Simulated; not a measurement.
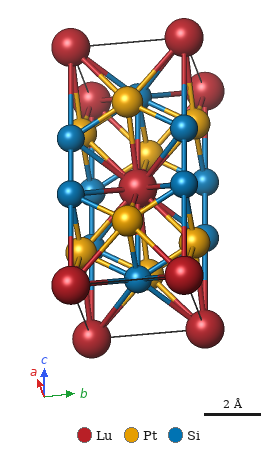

This is the input geometry for a relaxation of solid LuSi2Pt2 (built on the ThCr2Si2 type). A ball-and-stick model of the conventional cell (2 times the calculation's cell), seen from a free direction. Lengths and directions refer to the drawn axes.

Level of theory: DFT r2SCAN, scalar-relativistic, plane waves, PAW.

Input
```yaml
crystal:
  lattice:
    - [-2.0875494303, 2.0875494303, 4.8936142795]
    - [2.0875494303, -2.0875494303, 4.8936142795]
    - [2.0875494303, 2.0875494303, -4.8936142795]
  atoms:
    - { symbol: Lu, position: [0.0, 0.0, 0.0] }
    - { symbol: Pt, position: [0.75, 0.25, 0.5] }
    - { symbol: Pt, position: [0.25, 0.75, 0.5] }
    - { symbol: Si, position: [0.3826372317, 0.3826372317, 0.0] }
    - { symbol: Si, position: [0.6173627683, 0.6173627683, 0.0] }
basis:
  ecutwfc: 500
  ecutrho_ratio: 4
kpoints:
  mp_grid: { grid: [10, 10, 10] }
hamiltonian:
  xc: r2scan
scf:
  occupations: { method: gaussian, width: 0.05 }
output:
  forces: true
  stress: true
  eigenvalues: true
relax:
  f_tol: 0.02
  max_steps: 40
  cell: { stress_tol: 0.2, fix: [volume] }
```

Launched with:
```bash
dft run input.yaml --threads 4 --pin off --max-ram 8192MiB --backend cpu --events-out ev --progress --plain --runs-dir out
```

**Where does the relaxation end?**

The largest moves relative to the cell, 0.012 Å, are those of Si4 and Si5. Si4 goes along −c. Lu and Pt stay in place. The drawn cell changes at constant volume: a = b 4.175 → 4.184 Å (+0.2 %), c 9.787 → 9.745 Å (−0.4 %). Among the contacts that change: Lu1–Si4 3.745 → 3.716 Å, Si4–Si5 2.297 → 2.312 Å, Lu1–Si4 (another image) 3.168 → 3.176 Å, Pt2–Si4 2.458 → 2.453 Å. The space group stays I4/mmm (No. 139). After 2 accepted moves (3 points after the start) the energy has fallen by 0.4 meV per atom. Largest force component: 0.18 eV/Å at the start, 0.0027 eV/Å at the end. The pressure goes from −3.28 to −2.91 GPa. At 1 point the geometry stayed and the basis and grid were re-selected for the new cell (energy shift of less than 0.05 meV per atom at most each time). The run took 40 s on 4 threads of Arm Neoverse V2 (shared host), peak memory 1.1 GiB.

Final geometry:

```xyz
5
Lattice="-2.0921 2.0921 4.8725 2.0921 -2.0921 4.8725 2.0921 2.0921 -4.8725" Properties=species:S:1:pos:R:3 pbc="T T T"
Lu    0.0000    0.0000    0.0000
Pt    0.0000    2.0921    2.4363
Pt    2.0921    0.0000    2.4363
Si    0.0000    0.0000    3.7164
Si    2.0921    2.0921    1.1561
```
